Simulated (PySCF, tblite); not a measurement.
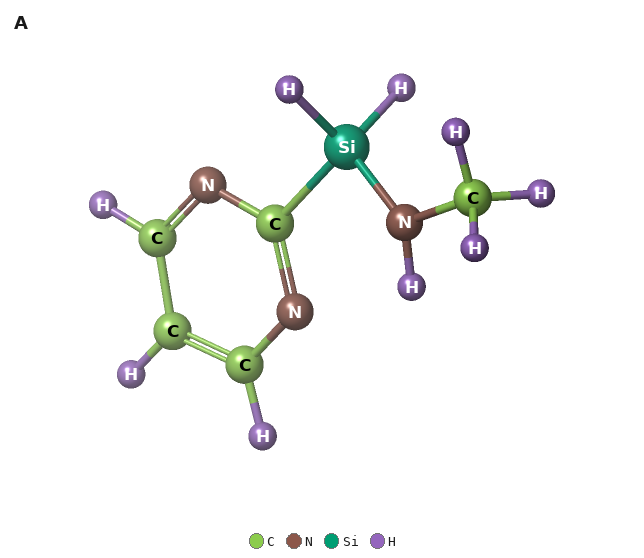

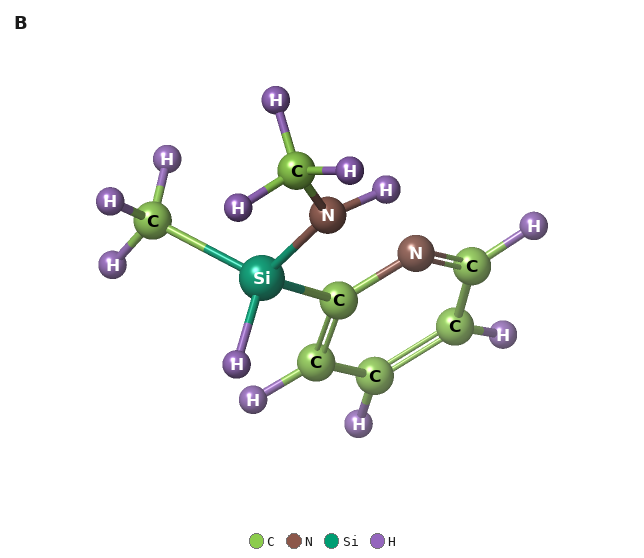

Two related species, optimised with GFN2-xTB; properties computed with PySCF 2.14.0. Both: charge 0, singlet.

### Identify both.

A is C5H9N3Si (CN[SiH2]c1ncccn1), B is C7H12N2Si (CN[Si@@H](C)c1ccccn1).

Compare them. With PBE0/pcSseg-1: dipole moment (D), HOMO–LUMO gap (eV), HOMO energy (Kohn–Sham orbital) (eV), shielding of Si (ppm), Hirshfeld charge of Si (e), IAO charge of Si (e). With GFN2-xTB: mean Si–C length (Å), mean Si–H length (Å), mean Si–N length (Å).

```
                            quantity      A      B
                   dipole moment (D)   2.45   1.58
                  HOMO–LUMO gap (eV)   5.22   5.39
HOMO energy (Kohn–Sham orbital) (eV)  −6.44  −6.25
               shielding of Si (ppm)  399.8  379.3
          Hirshfeld charge of Si (e)   0.35   0.38
                IAO charge of Si (e)   0.91   1.04
                mean Si–C length (Å)  1.891  1.900
                mean Si–H length (Å)  1.470  1.476
                mean Si–N length (Å)  1.710  1.710
```

Each is one conformer, and GFN2-xTB frequency runs at these geometries show minima.

The geometry is semi-empirical. Around Si such bond lengths and angles can be off by a tenth of an ångström or more and by several degrees, and values that hang on the shape move with them.

Wall times with 18 to 22 atoms in the input: PBE0/pcSseg-1 NMR shielding in PySCF (2 runs), 41 to 61 s each. They ran on one thread of Arm Neoverse V1. Each time covers all that its run computed. The hosts were shared with other jobs.
